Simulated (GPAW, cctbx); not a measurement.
# How far are the atoms of Rb2RuBr6 from free atoms?

Aim: compute the bonding part of the density of Rb2RuBr6, find which reflections carry it, and see how it biases an ordinary refinement.

The start was made by putting kin elements into a known structure type; the compound need not exist, or be stable, in this form. All numbers below are calculated.

## 1. Relax the structure

The density hangs on the geometry, so cell and atoms are relaxed first, with the symmetry held. The cutoff is set higher than for the density because stress converges slowly with plane waves.

Settings: GPAW 26.7.0, PBE, 570 eV, 3×2×2 k-points (along the axes of the calculation cell), Fermi–Dirac width 0.05 eV, BFGS to 0.03 eV/Å.

```text
cell
1.0
     0.000000000    0.000000000    6.090000000
     7.528000000    0.000000000    0.000000000
    -3.764000000    6.519439240    0.000000000
Ru Rb Br
1 2 6
Direct
0.000000000 0.000000000 0.000000000
0.692800000 0.333333333 0.666666667
0.307200000 0.666666667 0.333333333
0.243300000 0.676500000 0.838250000
0.243300000 0.161750000 0.323500000
0.243300000 0.161750000 0.838250000
0.756700000 0.323500000 0.161750000
0.756700000 0.838250000 0.676500000
0.756700000 0.838250000 0.161750000
```

```console
$ OMP_NUM_THREADS=1 mpirun -n 4 gpaw python run.py > gpaw.log
```

```text
BFGS:    0      -29.005036        0.734260
BFGS:    1      -29.055911        0.637729
BFGS:    2      -29.198908        0.245603
BFGS:    3      -29.206378        0.253878
...
BFGS:   15      -29.346195        0.041095
BFGS:   16      -29.346383        0.037758
BFGS:   17      -29.347399        0.029479
cell  6.2677 7.4157 7.4157  120.00 90.00 90.00
volume 298.496 A^3, largest force 0.024 eV/A, largest stress 0.11 GPa
```

After 17 steps the volume has changed by -0.1 % and the energy by -0.342 eV; the largest stress left is 0.11 GPa. It took 6.6 min on 4 cores of Arm Neoverse N1 (shared host), peak memory 1.7 GiB.

Relaxed structure: P-3m1 (no. 164), a = 7.4157 Å, b = 7.4157 Å, c = 6.2677 Å, α = 90.00°, β = 90.00°, γ = 120.00°.

```csv
atom,mult.,x,y,z
Ru1,1,0,0,0
Rb1,2,1/3,2/3,0.7695
Br1,6,0.6804,0.8402,0.2301
```

## 2. The all-electron density

X-rays see the whole electron density, so the PAW density is rebuilt with its core regions. Subtracting spherical free atoms from the same code cancels the cores and leaves the deformation density Δρ, the part due to bonding.

Settings: PBE, 450 eV, 3×3×3 k-points, Fermi–Dirac width 0.05 eV; primitive cell of 9 atoms.

```console
$ OMP_NUM_THREADS=1 mpirun -n 4 gpaw python run.py > gpaw.log
```

```text
|iter:   1|       0s |  -31.533962 | -0.28 |       |
|iter:   2|       3s |  -30.426948 | -1.77 | -1.22 |
|iter:   3|       5s |  -29.323983 | -1.33 | -1.30 |
...
|iter:   9|      18s |  -29.238070c| -6.16 | -3.63 |
|iter:  10|      20s |  -29.238069c| -6.96 | -4.09c|
|iter:  11|      22s |  -29.238067c| -7.52c| -4.83c|
```

```text
grid (64, 80, 80)  electrons 328.000  moved by bonding 1.499 e
deformation density beyond 0.5 A of the nuclei: max 0.430, min -0.771 e/A^3
atom        x       y       z   Voronoi charge  moment
Ru1    0.0000  0.0000  0.0000      0.239       0.00
Rb2    0.7695  0.3333  0.6667      0.203       0.00
Rb3    0.2305  0.6667  0.3333      0.203       0.00
Br4    0.2301  0.6804  0.8402     -0.108       0.00
Br5    0.2301  0.1598  0.3196     -0.108       0.00
Br6    0.2301  0.1598  0.8402     -0.108       0.00
Br7    0.7699  0.3196  0.1598     -0.108       0.00
Br8    0.7699  0.8402  0.6804     -0.108       0.00
Br9    0.7699  0.8402  0.1598     -0.108       0.00
mean inner potential of superposed free atoms 11.919 V
total magnetic moment 0.000 muB
```

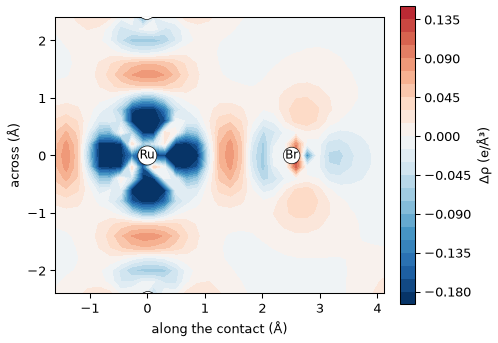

Deformation density in a plane through the shortest contact of the Ru atom at the origin; red gains electrons, blue loses them.

Br gains most (-0.11 e) and Ru loses most (+0.24 e); Br is the most electronegative element, but the order of the others doesn't follow electronegativity. Such charges fall far short of formal ones, since overlapping free atoms already put density on their neighbours. Along the shortest contact from the Ru atom at the map's origin, Ru–Br at 2.51 Å, Δρ is +0.06 e/Å³ at the midpoint and highest, +0.09, 1.38 Å from Ru (points within 0.5 Å of a nucleus left out): a modest build-up. Point values carry grid noise of about 0.01 e/Å³. The run needed 11 iterations, 36 s.

## 3. From the density to structure factors

The Fourier components of Δρ, added to those of the free atoms, give the static X-ray structure factors; the Mott–Bethe relation turns them into the Fourier components V of the potential that fast electrons feel.

```text
static structure factors of the conventional cell: F in electrons, V (Mott-Bethe) in volts
   h  k  l      d  |F| table  |F| free   |F| DFT   change   |V| free  |V| DFT  change %
   1  0  0  6.4222    50.479    50.426    50.531    0.104     1.345    1.279     -4.9
   0  0  1  6.2677    75.247    75.256    75.412    0.156     2.420    2.327     -3.9
   1  0  1  4.4856    49.172    49.202    48.877   -0.326     1.640    1.740      6.1
   1  0 -1  4.4856    33.326    33.258    33.206   -0.052     0.788    0.804      2.0
   1  1  0  3.7078    42.958    42.932    42.437   -0.494     1.319    1.423      7.9
   2  0  0  3.2111    82.537    82.626    82.992    0.366     2.304    2.246     -2.5
   1  1  1  3.1912    37.944    37.893    37.756   -0.137     1.027    1.049      2.1
   0  0  2  3.1338   195.453   195.589   196.207    0.617     5.376    5.283     -1.7
   2  0  1  2.8579   178.307   178.465   178.929    0.464     4.739    4.681     -1.2
   2  0 -1  2.8579   222.401   222.437   222.533    0.096     5.863    5.851     -0.2
   1  0  2  2.8164    31.242    31.159    30.825   -0.335     0.806    0.847      5.1
   1  0 -2  2.8164    27.934    27.864    27.899    0.035     0.716    0.712     -0.6
   2  1  0  2.4274    16.524    16.477    16.258   -0.219     0.395    0.415      5.0
   1  1  2  2.3935    30.504    30.479    30.399   -0.080     0.740    0.747      1.0
```

The largest X-ray change is +0.62 e on 002, 0.3 % of |F|. For electrons V goes as (Z − F)/g², so a change of F counts against Z − F, which is small at low angle and wherever the atoms' terms cancel: |V| of 110 moves by +7.9 % (1.32 to 1.42 V) against -1.2 % in |F|. The last three rows still change by up to 0.22 e; the table stops while the angles are still low. The tabulated Hartree–Fock atoms differ from the free DFT atoms by up to 0.16 e, so the choice of reference atom matters too.

## 4. The functional ladder

The same geometry is run with other functionals, to see whether the bonding signal is larger than the spread between approximations. Free atoms are LDA for LDA and PBE otherwise. Any other changed setting is in the row's label.

| run | ΔF 002 (e) | ΔF 110 (e) | ΔF 201 (e) | q(Br) (e) | moved (e) | time |
| --- | --- | --- | --- | --- | --- | --- |
| PBE | +0.617 | -0.494 | +0.464 | -0.108 | 1.499 | 36 s |
| LDA | +0.500 | -0.465 | +0.371 | -0.100 | 1.380 | 33 s |
| revPBE | +0.689 | -0.501 | +0.517 | -0.113 | 1.629 | 35 s |

At the base's settings ΔF(002) spans +0.500 to +0.689 e, a spread of 31 % of the PBE value; over the three listed reflections the spread is at most 31 %, so the sign holds and the size hangs on the functional. Times are from shared hosts.

## 5. What a spherical-atom refinement makes of it

Routine crystallography fits spherical atoms. To see the bias, intensities are simulated from tabulated atoms plus the DFT change ΔF, so that bonding alone can misfit (10050 reflections of the full sphere, merged to the counts below, to 0.5 Å, 1.5 % proportional noise plus counting noise, assumed isotropic U as listed, Δρ smeared by the mean U) and refined with cctbx over different ranges.

```csv
range,data,R1,GooF,U Ru1 (true 0.0033),U Rb1 (true 0.0035),U Br1 (true 0.0036),largest shift (Å),"Δρ max, min (e/Å³)"
all data,970,0.0049,1.01,0.0033,0.0035,0.0036,0.0001,"0.42, -0.69"
"low resolution, d > 0.84",229,0.0040,1.07,0.0032,0.0034,0.0035,0.0003,"0.17, -0.24"
"high order, d < 0.75",667,0.0055,0.97,0.0033,0.0035,0.0036,0.0001,"0.31, -0.41"
"occupancies free, d > 0.7",373,0.0041,1.06,0.0032,0.0035,0.0036,0.0002,"0.25, -0.38"
```

With all data GooF is 1.01, so at this noise the bonding hardly shows; the top residual peak lies 0.60 Å from Ru and 2.20 Å from Br. No U is off by more than 3 s.u. at low resolution. With Ru1 held at 1 and the scale free, the other occupancies refine to Rb1 1.001(0.001) and Br1 1.002(0.001), within three s.u. of full.

## 6. Answer

Bonding moves 1.50 e in the primitive cell of Rb2RuBr6 and changes the structure factors of the conventional cell in the table above by at most 0.62 e (002, 0.3 %), and among reflections above 2 % of the strongest by up to 1.3 % (210). The shortest bond, Ru–Br, has Δρ = +0.06 e/Å³ at its midpoint. At the base's settings ΔF(002) spans +0.500 to +0.689 e, a spread of 31 % of the PBE value; over the three listed reflections the spread is at most 31 %, so the sign holds and the size hangs on the functional. With all data GooF is 1.01, so at this noise the bonding hardly shows. Limits: static density, frozen cores, no spin–orbit coupling.

[Outputs are excerpts: Python notices, other lines and further rows are left out; steps that failed or that the build refused (PBEsol, TPSS) are not shown.]

[Logs are printed without paths, hosts, clocks, repeated set-up lines and the standing remarks that a program may print on its own settings, such as how far it seeks lower states.]
